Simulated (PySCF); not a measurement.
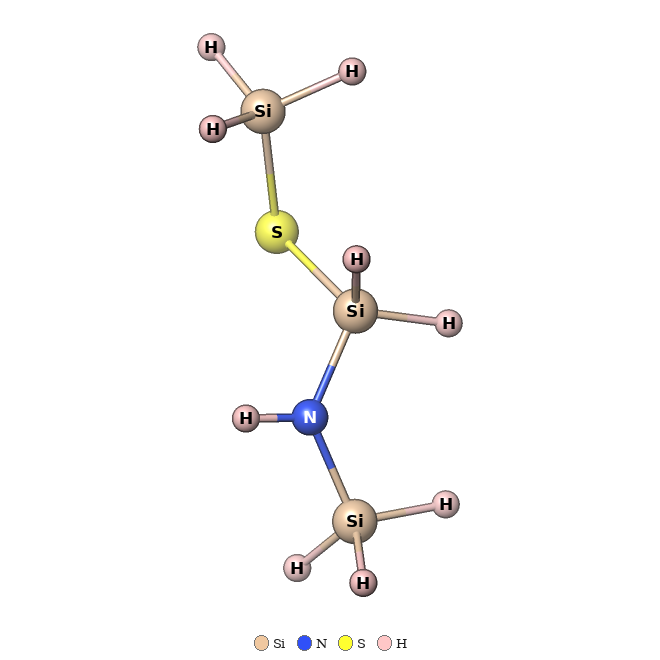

Orthographic view. Distant atoms are faded towards the background colour. Computed geometry: PBE0-D3(BJ)/def2-SVP optimisation. No frequency run is at hand to confirm it as a minimum.

**Write the InChI string.**

InChI=1S/H9NSSi3/c3-1-5-2-4/h1H,5H2,3-4H3

Time and hardware: the PBE0-D3(BJ)/def2-SVP geometry optimisation behind this took 2 min of wall time on one thread of Arm Neoverse V1. Shared host.
